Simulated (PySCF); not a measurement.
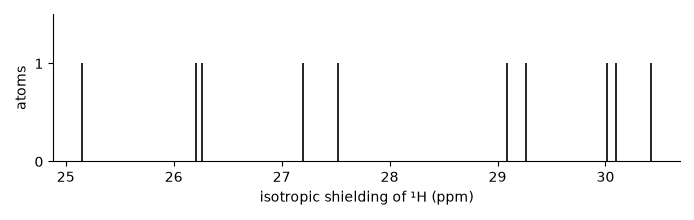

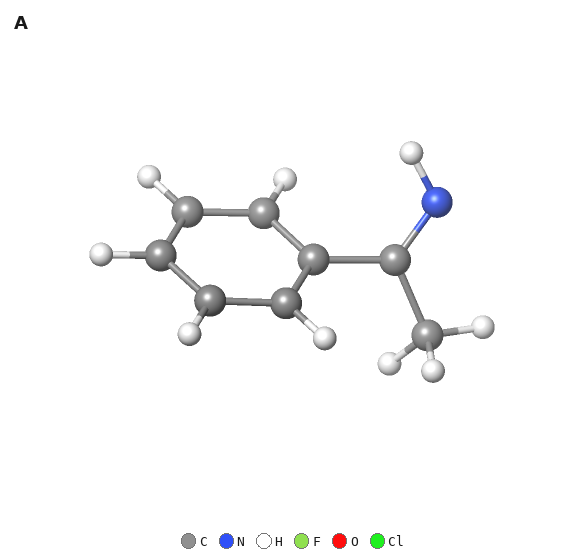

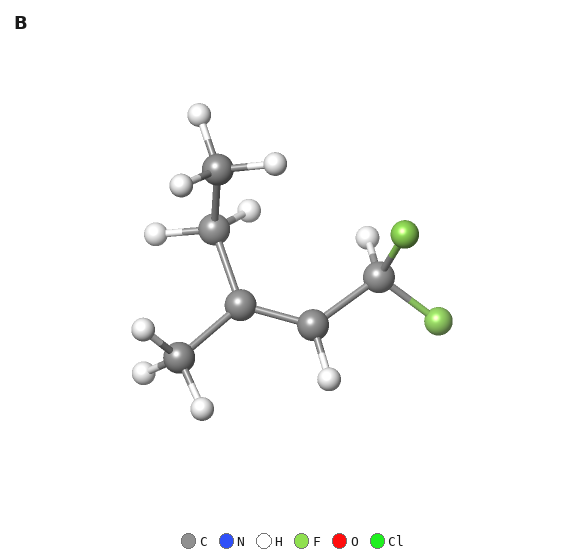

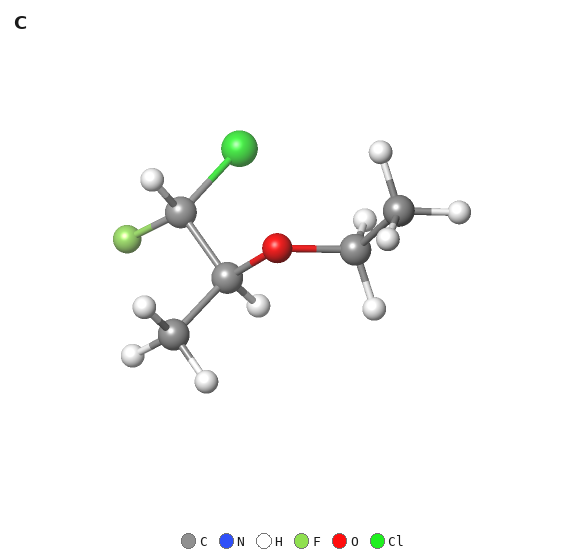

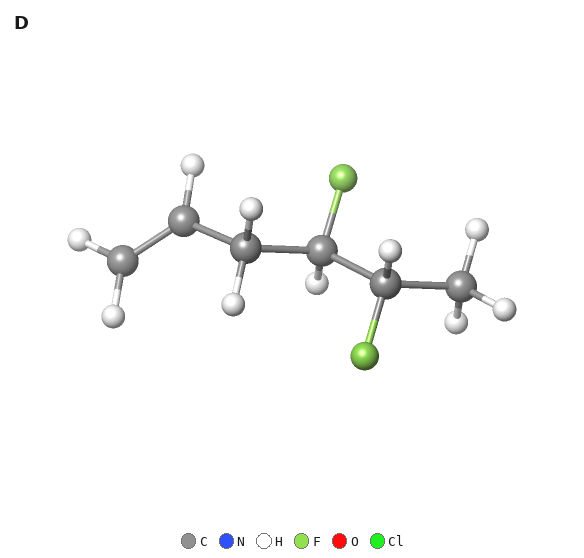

The sticks are computed shieldings of one of the molecules, for one fixed geometry (GFN2-xTB) with near-equal lines merged to their mean. Low shielding means a high chemical shift. Method: GIAO PBE0/pcSseg-1 NMR shielding, non-relativistic, gas phase (PySCF 2.14.0).

Which molecule gives this pattern?

Answer. D, `C=CC[C@@H](F)[C@H](C)F`. Its 10 H atoms give lines at 25.15, 26.20, 26.26, 27.20, 27.53, 29.09, 29.26, 30.02, 30.10, 30.43 ppm.

Time and hardware: 4 timed runs behind this (PBE0/pcSseg-1 NMR shielding; inputs of 18 atoms) needed 19 to 37 s of wall time each, on one thread of AMD EPYC 9R14 or Intel Xeon Platinum 8488C. The hosts were shared, so the times are rough.
